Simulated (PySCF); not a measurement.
# C5H12BF3Si: what the fields show

Input

```
{"job": {"kind": "nmr", "xc": "PBE0", "basis": "pcSseg-1"}, "charge": 0, "multiplicity": 1}
C     -1.756243    -0.389781    -1.231142
C     -1.400820    -0.522854     0.254215
C     -2.676473    -0.778524     1.069625
B     -0.431520     0.563868     0.851048
Si     0.862001     1.583766    -0.217354
C      2.635621     0.888150     0.128225
C      2.604922    -0.600179     0.122412
F      1.918433    -1.110371     1.168326
F      3.821834    -1.176592     0.177200
F      2.010473    -1.108799    -0.975772
H     -2.307582     0.531834    -1.407763
H     -2.378091    -1.223312    -1.553477
H     -0.860705    -0.377645    -1.846381
H     -0.786079    -1.435927     0.351260
H     -3.209852    -1.648311     0.689613
H     -2.441388    -0.951083     2.116632
H     -3.341513     0.080292     1.004938
H     -0.450334     0.702697     2.017121
H      1.036352     3.009017     0.117903
H      0.785541     1.567312    -1.688434
H      3.343820     1.210123    -0.631433
H      3.011191     1.205704     1.098364
```

Launched as:

```sh
OMP_NUM_THREADS=1 python probes_run.py task.json out
```

Geometry: GFN2-xTB.

These are results of PBE0/pcSseg-1, SCF density, gas phase, non-relativistic in PySCF 2.14.0, not measurements.

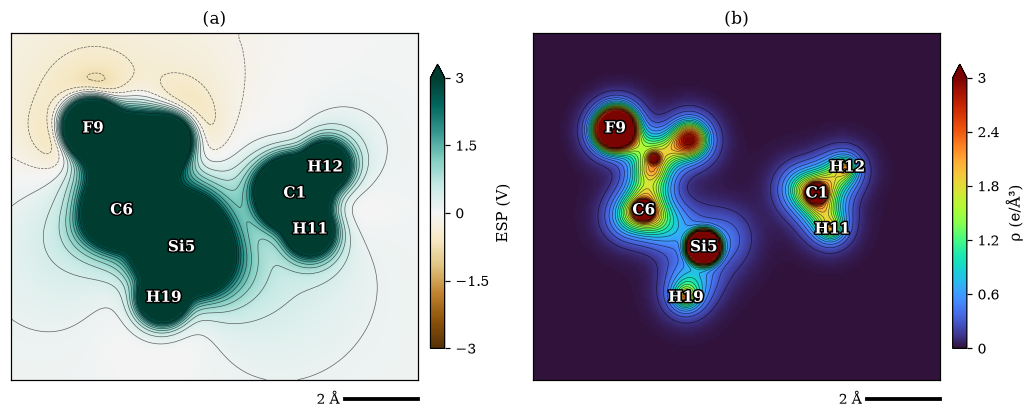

Figure 1. (a) electrostatic potential; (b) electron density on the plane of atoms C6, Si5 and H19.

> What do the fields say about this system?

- The plane passes through C, Si, F and H nuclei.
- C–Si (1.94 Å): the density is about 0.85 e/Å³ at the midpoint.
- C–H (1.09 Å): ρ is about 2 e/Å³ halfway.
- In this plane, outside the dense part of the molecule, the potential is most negative (−0.7 V) near F9.

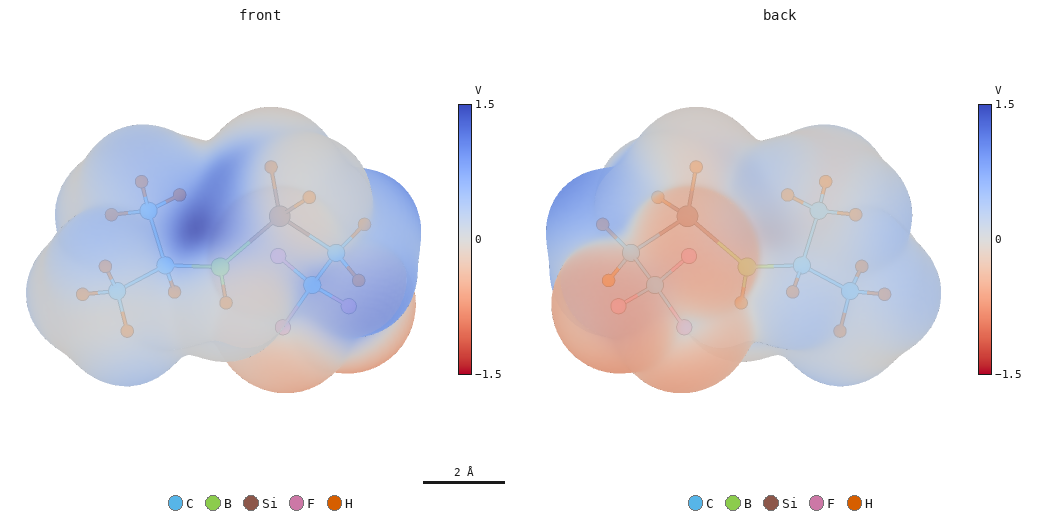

Figure 2. The electrostatic potential painted on the density surface at 0.001 e/bohr³, seen from the front and from behind; red is negative and blue positive.

> Which sites attract a positive test charge, and which a negative one?

A positive charge is drawn to the negative regions and a negative charge to the positive ones. The most negative region (about −0.7 V) lies over F9, the most positive (about +1.3 V) over B4.

> How polar is the molecule by this calculation?

Its dipole moment is 1.62 D.

Run time: the PBE0/pcSseg-1 NMR shielding run behind this (22 atoms in its input) needed 74 s (wall time) on one thread of Arm Neoverse V1, with a peak memory of 1.1 GiB. The host was shared with other jobs, which can slow a run.
